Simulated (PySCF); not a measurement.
# C$_{4}$H$_{6}$S$_{2}$Si (SMILES [SiH3]Sc1cccs1): what the fields show

Input file:

```
{"job": {"kind": "nmr", "xc": "PBE0", "basis": "pcSseg-1"}, "charge": 0, "multiplicity": 1}
Si     2.659533     1.028345    -0.084641
S      1.428342    -0.277068     1.114070
C     -0.072196    -0.329623     0.219007
C     -1.201562    -0.980759     0.617825
C     -2.259215    -0.857561    -0.309174
C     -1.928231    -0.119537    -1.396793
S     -0.301867     0.447771    -1.318140
H      1.979214     2.313467    -0.176700
H      2.837206     0.403843    -1.389152
H      3.870702     1.062888     0.715416
H     -1.262467    -1.524415     1.542324
H     -3.227587    -1.302319    -0.164699
H     -2.526260     0.135452    -2.248318
```

Launched as:

```sh
OMP_NUM_THREADS=1 python probes_run.py task.json out
```

Geometry: GFN2-xTB.

Level of theory: PySCF 2.14.0, PBE0/pcSseg-1, SCF density, gas phase, non-relativistic.

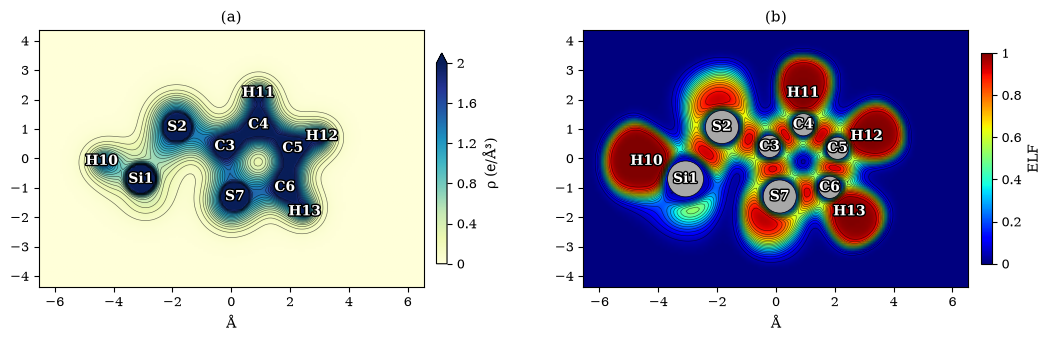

Figure 1. (a) total electron density; (b) electron localisation function on the plane of atoms C4, C5 and C6. Grey discs cover the atomic cores in the ELF map.

Read the bonding off the picture.

- The plane passes through Si, S, C and H nuclei.
- C–C (1.36 Å): ρ at the midpoint is about 2.2 e/Å³; the ELF peaks at about 0.95 between the atoms: localised, covalent bonding.
- C–S (1.72 Å): the density is about 1.4 e/Å³ at the midpoint; the ELF peaks at about 0.90 between the atoms: localised, covalent bonding.
- Si–S (2.16 Å): the density is about 0.82 e/Å³ at the midpoint; the ELF peaks at about 0.95 between the atoms, as expected for localised, covalent bonding.
- C–H (1.07 Å): the density is about 2.1 e/Å³ at the midpoint; the ELF climbs to about 1 towards the hydrogen, as it does in any bond to H (a covalent bond by its length).
- C–C (1.41 Å): ρ is about 2 e/Å³ halfway; the ELF peaks at about 0.95 between the atoms: localised, covalent bonding.
- The ELF also peaks beside S7 and S2, away from the bonds: lone-pair regions.

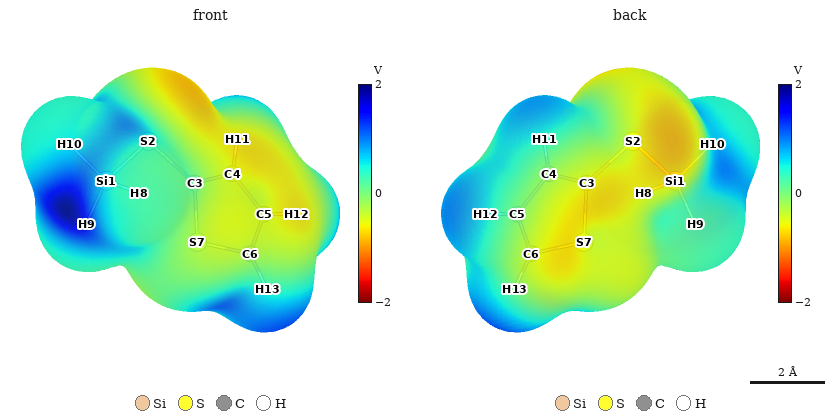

Figure 2. The electrostatic potential painted on the density surface at 0.002 e/bohr³, seen from the front and from behind; red is negative and blue positive.

Which sites attract a positive test charge, and which a negative one?

A positive charge is drawn to the negative regions and a negative charge to the positive ones. The most negative region (about −0.9 V) lies over S2, the most positive (about +1.8 V) over Si1.

How polar is the molecule by this calculation?

Its dipole moment is 1.10 D.

Timing: the PBE0/pcSseg-1 NMR shielding run behind this (13 atoms in its input) took 26 s of wall time on one thread of Arm Neoverse V2, with a peak memory of 0.75 GiB. The host was shared with other jobs, which can slow a run.
